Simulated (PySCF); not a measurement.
```xyz
15

C     2.5100    0.2931    0.2852
C     1.0663   -0.0340    0.3028
N     0.2467    0.3120    1.2304
Si   -1.1527   -0.4723    0.4514
C    -2.5300    0.6772   -0.1455
C     0.3232   -0.8077   -0.7469
H     2.7815    0.8484    1.1789
H     3.0962   -0.6239    0.2294
H     2.7403    0.8867   -0.5994
H    -1.6447   -1.6524    1.1571
H    -2.1368    1.5366   -0.6790
H    -3.0984    1.0442    0.7018
H    -3.2163    0.1541   -0.8026
H     0.6797   -1.8284   -0.8635
H     0.3306   -0.3256   -1.7220
```

Geometry: GFN2-xTB.

The calculation used wB97X-D/def2-SVPD, SCF density, gas phase (PySCF).

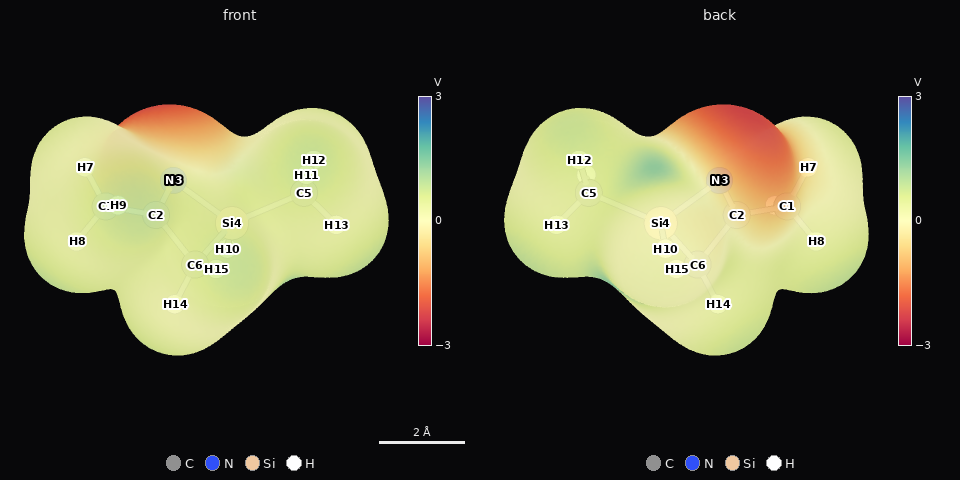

C₄H₉NSi. The molecular electrostatic potential painted on the density surface at 0.002 e/bohr³, seen from the front and from behind; the colour scale runs from red (negative) to blue (positive).

Where is the surface potential most negative and most positive?

The most negative region (about −2.2 V) lies over N3, the most positive (about +1.3 V) over Si4. N3 is a likely acceptor of a hydrogen bond.

How polar is the molecule by this calculation?

Its dipole moment is 2.19 D.

Run time: the TDDFT wB97X-D/def2-SVPD run behind this (15 atoms in its input) took 41 s of wall time on one thread of Arm Neoverse V1, with a peak memory of 0.82 GiB. The host was shared with other jobs.
